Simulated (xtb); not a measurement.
CH8B2Si: calculation of the molecule and its ions

System: CH8B2Si, SMILES BBC[SiH3].
Method: GFN2-xTB (xtb 6.7.1).

The geometry was optimised with GFN1-xTB.

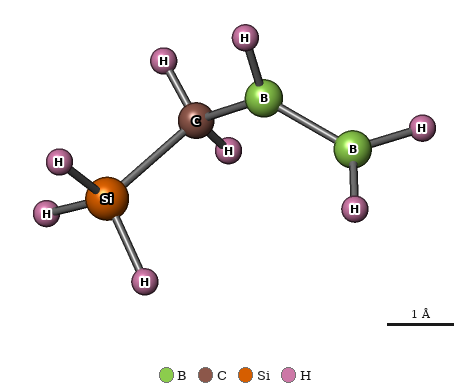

**Figure 1.** The structure (ball-and-stick view, seen at a tilt). Bond lengths as drawn: B–B 1.61 Å, B–C 1.57 Å, B–H 1.19 to 1.20 Å, C–H 1.10 Å, C–Si 1.91 Å and H–Si 1.45 Å.

**Input (geom.xyz)**
```
12

B     -1.72722100     1.35425400     0.29229800
B     -0.26870800     0.84488000     0.73112100
C      0.29410800    -0.61536100     0.65978300
Si     1.15128100    -0.99690000    -1.00079300
H     -1.96994500     1.71390100    -0.81794500
H     -2.63474000     1.48284000     1.05234900
H      0.49974000     1.68326500     1.11933900
H     -0.50766200    -1.35593000     0.79728800
H      1.03286000    -0.78566300     1.45638900
H      2.25614300    -0.08306700    -1.23202700
H      1.66913200    -2.35377700    -0.96023900
H      0.20502000    -0.88843400    -2.09756300
```

Launch command:
```bash
xtb geom.xyz --gfn 2 --uhf 0 --vipea | tee xtb.out
```

**The program's output**
```
* xtb version 6.7.1
   ID    Z sym.   atoms
    1    5 B      1, 2
    2    6 C      3
    3   14 Si     4
    4    1 H      5-12

           -------------------------------------------------
          |                Calculation Setup                |
           -------------------------------------------------

          program call               : xtb geom.xyz --gfn 2 --uhf 0 --vipea
          coordinate file            : geom.xyz
          omp threads                :                     1

           -------------------------------------------------
          |                 G F N 2 - x T B                 |
           -------------------------------------------------

      * Hamiltonian:
        H0-scaling (s, p, d)           1.850000    2.230000    2.230000
        zeta-weighting                 0.500000
      * Dispersion:
        s8                             2.700000
        a1                             0.520000
        a2                             5.000000
        s9                             5.000000
      * Repulsion:
        kExp                           1.500000    1.000000
        rExp                           1.000000
      * Coulomb:
        alpha                          2.000000
        third order                    shell-resolved
        anisotropic                    true
        a3                             3.000000
        a5                             4.000000
        cn-shift                       1.200000
        cn-exp                         4.000000
        max-rad                        5.000000

          ...................................................
          :                      SETUP                      :
          :.................................................:
          :  # basis functions                  30          :
          :  # atomic orbitals                  29          :
          :  # shells                           17          :
          :  # electrons                        22          :
          :  max. iterations                   250          :
          :  Hamiltonian                  GFN2-xTB          :
          :  restarted?                      false          :
          :  GBSA solvation                  false          :
          :  PC potential                    false          :
          :  electronic temp.          300.0000000     K    :
          :  accuracy                    1.0000000          :
          :  -> integral cutoff          0.2500000E+02      :
          :  -> integral neglect         0.1000000E-07      :
          :  -> SCF convergence          0.1000000E-05 Eh   :
          :  -> wf. convergence          0.1000000E-03 e    :
          :  Broyden damping             0.4000000          :
          :  net charge                          0          :
          :  unpaired electrons                  0          :
          ...................................................

 iter      E             dE          RMSdq      gap      omega  full diag
   1    -10.2286025 -0.102286E+02  0.108E+01    3.34       0.0  T
   2    -10.4731477 -0.244545E+00  0.731E+00    3.22       1.0  T
   3    -10.4679515  0.519626E-02  0.317E+00    3.12       1.0  T
   4    -10.4819382 -0.139867E-01  0.124E+00    3.56       1.0  T
   5    -10.4942239 -0.122857E-01  0.395E-01    3.34       1.0  T
   6    -10.4950753 -0.851363E-03  0.346E-01    3.49       1.0  T
   7    -10.4952747 -0.199433E-03  0.136E-01    3.45       1.0  T
   8    -10.4952744  0.327139E-06  0.829E-02    3.44       1.0  T
   9    -10.4953031 -0.286732E-04  0.220E-02    3.43       1.3  T
  10    -10.4953061 -0.301582E-05  0.498E-03    3.43       5.8  T
  11    -10.4953060  0.605975E-07  0.392E-03    3.43       7.4  T
  12    -10.4953061 -0.124634E-06  0.543E-04    3.43      53.2  T
  13    -10.4953061  0.630518E-10  0.199E-04    3.43     145.2  T

   *** convergence criteria satisfied after 13 iterations ***

         #    Occupation            Energy/Eh            Energy/eV
      -------------------------------------------------------------
         1        2.0000           -0.7190666             -19.5668
       ...           ...                  ...                  ...
         5        2.0000           -0.4555221             -12.3954
         6        2.0000           -0.4310669             -11.7299
         7        2.0000           -0.4251201             -11.5681
         8        2.0000           -0.4200942             -11.4313
         9        2.0000           -0.4107213             -11.1763
        10        2.0000           -0.3961734             -10.7804
        11        2.0000           -0.3686533             -10.0316 (HOMO)
        12                         -0.2425366              -6.5998 (LUMO)
        13                         -0.2252360              -6.1290
        14                         -0.1699999              -4.6259
        15                         -0.1684796              -4.5846
        16                         -0.1613111              -4.3895
       ...                                ...                  ...
        29                          0.7448185              20.2675
      -------------------------------------------------------------
                  HL-Gap            0.1261167 Eh            3.4318 eV
             Fermi-level           -0.3055949 Eh           -8.3157 eV

 SCC (total)                   0 d,  0 h,  0 min,  0.004 sec
 SCC setup                      ...        0 min,  0.000 sec (  1.767%)
 Dispersion                     ...        0 min,  0.000 sec (  0.967%)
 classical contributions        ...        0 min,  0.000 sec (  0.359%)
 integral evaluation            ...        0 min,  0.001 sec ( 16.753%)
 iterations                     ...        0 min,  0.002 sec ( 51.173%)
 molecular gradient             ...        0 min,  0.001 sec ( 27.763%)
 printout                       ...        0 min,  0.000 sec (  1.069%)

         :::::::::::::::::::::::::::::::::::::::::::::::::::::
         ::                     SUMMARY                     ::
         :::::::::::::::::::::::::::::::::::::::::::::::::::::
         :: total energy             -10.368854561987 Eh    ::
         :: gradient norm              0.027369839889 Eh/a0 ::
         :: HOMO-LUMO gap              3.431810331245 eV    ::
         ::.................................................::
         :: SCC energy               -10.495298618209 Eh    ::
         :: -> isotropic ES            0.042660176166 Eh    ::
         :: -> anisotropic ES          0.007317134469 Eh    ::
         :: -> anisotropic XC          0.001303172400 Eh    ::
         :: -> dispersion             -0.006280399546 Eh    ::
         :: repulsion energy           0.126444056222 Eh    ::
         :: add. restraining           0.000000000000 Eh    ::
         :: total charge              -0.000000000000 e     ::
         :::::::::::::::::::::::::::::::::::::::::::::::::::::

           -------------------------------------------------
          |        vertical delta SCC IP calculation        |
           -------------------------------------------------

 iter      E             dE          RMSdq      gap      omega  full diag
   1     -9.9440597 -0.994406E+01  0.258E+00    3.43       0.0  T
   2     -9.7972125  0.146847E+00  0.347E+00    2.22       1.0  T
   3     -9.9905792 -0.193367E+00  0.162E+00    3.26       1.0  T
   4    -10.0087507 -0.181715E-01  0.116E+00    3.22       1.0  T
   5    -10.0082131  0.537607E-03  0.958E-01    3.21       1.0  T
   6    -10.0044386  0.377451E-02  0.841E-01    3.17       1.0  T
   7    -10.0127394 -0.830076E-02  0.271E-01    3.23       1.0  T
   8    -10.0123211  0.418309E-03  0.254E-01    3.17       1.0  T
   9    -10.0128846 -0.563595E-03  0.674E-02    3.21       1.0  T
  10    -10.0129094 -0.247346E-04  0.158E-02    3.21       1.8  T
  11    -10.0129010  0.839381E-05  0.316E-02    3.21       1.0  T
  12    -10.0129096 -0.861831E-05  0.927E-03    3.21       3.1  T
  13    -10.0129105 -0.910463E-06  0.309E-03    3.21       9.4  T
  14    -10.0129105  0.403842E-07  0.406E-03    3.21       7.1  T
  15    -10.0129107 -0.195934E-06  0.983E-04    3.21      29.4  T
  16    -10.0129107 -0.992121E-08  0.338E-04    3.21      85.4  T
     SCC iter.                  ...        0 min,  0.002 sec
     gradient                   ...        0 min,  0.001 sec
------------------------------------------------------------------------
empirical IP shift (eV):    4.8455
delta SCC IP (eV):    8.2811
------------------------------------------------------------------------
           -------------------------------------------------
          |        vertical delta SCC EA calculation        |
           -------------------------------------------------

 iter      E             dE          RMSdq      gap      omega  full diag
   1    -10.3563431 -0.103563E+02  0.513E+00    0.60       0.0  T
   2    -10.3587866 -0.244354E-02  0.497E+00    0.25       1.0  T
   3    -10.5925150 -0.233728E+00  0.308E+00    0.23       1.0  T
   4    -10.5905810  0.193406E-02  0.300E+00    0.37       1.0  T
   5    -10.5935079 -0.292689E-02  0.250E+00    0.40       1.0  T
   6    -10.4972777  0.962302E-01  0.434E+00    0.77       1.0  T
   7    -10.5422348 -0.449571E-01  0.360E+00    0.48       1.0  T
   8    -10.6016853 -0.594505E-01  0.171E+00    0.34       1.0  T
   9    -10.6064334 -0.474807E-02  0.133E+00    0.33       1.0  T
  10    -10.6132134 -0.678004E-02  0.645E-01    0.28       1.0  T
  11    -10.6077552  0.545820E-02  0.114E+00    0.28       1.0  T
  12    -10.6032989  0.445627E-02  0.146E+00    0.29       1.0  T
  13    -10.6151239 -0.118249E-01  0.219E-01    0.28       1.0  T
  14    -10.6152905 -0.166602E-03  0.530E-02    0.28       1.0  T
  15    -10.6152774  0.130614E-04  0.614E-02    0.28       1.0  T
  16    -10.6152785 -0.106691E-05  0.635E-02    0.28       1.0  T
  17    -10.6152907 -0.122229E-04  0.394E-02    0.28       1.0  T
  18    -10.6152995 -0.880087E-05  0.835E-03    0.28       3.5  T
  19    -10.6152999 -0.421664E-06  0.122E-03    0.28      23.6  T
  20    -10.6152999 -0.325560E-09  0.922E-04    0.28      31.3  T
  21    -10.6152999 -0.338218E-08  0.374E-04    0.28      77.3  T
     SCC iter.                  ...        0 min,  0.003 sec
     gradient                   ...        0 min,  0.001 sec
------------------------------------------------------------------------
empirical EA shift (eV):    4.8455
delta SCC EA (eV):   -1.5803
------------------------------------------------------------------------
           -------------------------------------------------
          |                Property Printout                |
           -------------------------------------------------

    * Orbital Energies and Occupations

         #    Occupation            Energy/Eh            Energy/eV
      -------------------------------------------------------------
         1        2.0000           -0.5163485             -14.0506
         2        2.0000           -0.3578556              -9.7377
         3        2.0000           -0.2780439              -7.5660
         4        2.0000           -0.2750160              -7.4836
         5        2.0000           -0.2604570              -7.0874
         6        2.0000           -0.2518171              -6.8523
         7        2.0000           -0.2470852              -6.7235
         8        2.0000           -0.2169693              -5.9040
         9        2.0000           -0.2064996              -5.6191
        10        2.0000           -0.1930826              -5.2540
        11        2.0000           -0.1388850              -3.7793
        12        0.9954           -0.0089073              -0.2424 (HOMO)
        13        0.0046            0.0012963               0.0353 (LUMO)
        14                          0.0232923               0.6338
        15                          0.0238552               0.6491
        16                          0.0388833               1.0581
        17                          0.1276084               3.4724
        18                          0.1287539               3.5036
        19                          0.3690742              10.0430
        20                          0.3713987              10.1063
        21                          0.4903381              13.3428
        22                          0.5197094              14.1420
        23                          0.5511617              14.9979
       ...                                ...                  ...
        29                          0.9270068              25.2251
      -------------------------------------------------------------
                  HL-Gap            0.0102036 Eh            0.2777 eV
             Fermi-level           -0.0388508 Eh           -1.0572 eV

     #   Z          covCN         q      C6AA      α(0)
     1   5 B        2.832     0.093    19.876     7.446
     2   5 B        2.812     0.099    19.788     7.432
     3   6 C        3.620    -0.204    25.070     7.219
     4  14 Si       3.652     0.346   101.386    19.304
     5   1 H        0.930    -0.235    13.833     5.816
     6   1 H        0.931    -0.236    13.980     5.846
     7   1 H        0.926    -0.236    13.927     5.836
     8   1 H        0.923    -0.053     4.176     3.196
     9   1 H        0.923    -0.051     4.107     3.169
    10   1 H        0.921    -0.171     8.851     4.653
    11   1 H        0.921    -0.185     9.776     4.890
    12   1 H        0.921    -0.168     8.649     4.599

 Mol. C6AA /au·bohr⁶  :       2312.015372
 Mol. C8AA /au·bohr⁸  :      63233.414674
 Mol. α(0) /au        :         79.406155

Wiberg/Mayer (AO) data.
largest (>0.10) Wiberg bond orders for each atom

 ---------------------------------------------------------------------------
     #   Z sym  total        # sym  WBO       # sym  WBO       # sym  WBO
 ---------------------------------------------------------------------------
     1   5 B    3.377 --     2 B    1.279     5 H    0.926     6 H    0.926
                             4 Si   0.196
     2   5 B    3.396 --     1 B    1.279     3 C    1.008     7 H    0.916
                             4 Si   0.142
     3   6 C    3.922 --     2 B    1.008     8 H    0.980     9 H    0.976
                             4 Si   0.864
     4  14 Si   3.851 --    10 H    0.877    12 H    0.876    11 H    0.873
                             3 C    0.864     1 B    0.196     2 B    0.142
     5   1 H    0.945 --     1 B    0.926
     6   1 H    0.944 --     1 B    0.926
     7   1 H    0.944 --     2 B    0.916
     8   1 H    0.997 --     3 C    0.980
     9   1 H    0.997 --     3 C    0.976
    10   1 H    0.971 --     4 Si   0.877
    11   1 H    0.966 --     4 Si   0.873
    12   1 H    0.972 --     4 Si   0.876
 ---------------------------------------------------------------------------

Topologies differ in total number of bonds
Writing topology from bond orders to xtbtopo.mol

molecular dipole:
                 x           y           z       tot (Debye)
 q only:        0.686      -0.844      -0.146
   full:        0.489      -0.752       0.190       2.329
molecular quadrupole (traceless):
                xx          xy          yy          xz          yz          zz
 q only:       -4.157       9.172      -0.478       2.305      -3.164       4.635
  q+dip:       -3.227      10.526      -0.579       5.197      -5.977       3.805
   full:       -4.248      10.679       0.063       4.533      -5.351       4.185

           -------------------------------------------------
          | TOTAL ENERGY              -10.488848355446 Eh   |
          | GRADIENT NORM               0.034967301721 Eh/α |
          | HOMO-LUMO GAP               0.277653566378 eV   |
           -------------------------------------------------

------------------------------------------------------------------------
------------------------------------------------------------------------
 total:
 *  cpu-time:     0 d,  0 h,  0 min,  0.018 sec
 * ratio c/w:     0.999 speedup
 SCF:
 *  cpu-time:     0 d,  0 h,  0 min,  0.012 sec
 * ratio c/w:     1.000 speedup
```

**Standard error**
```
normal termination of xtb
```

**Results in brief**

- outcome: converged
- electrons treated: 22
- total energy: −10.368855 hartree
- dispersion energy: −0.006280 hartree
- basis functions: 30
- hardware: 1 thread of Intel Xeon (Granite Rapids), 192 GiB of memory available, shared host
- peak memory: 0.071 GiB
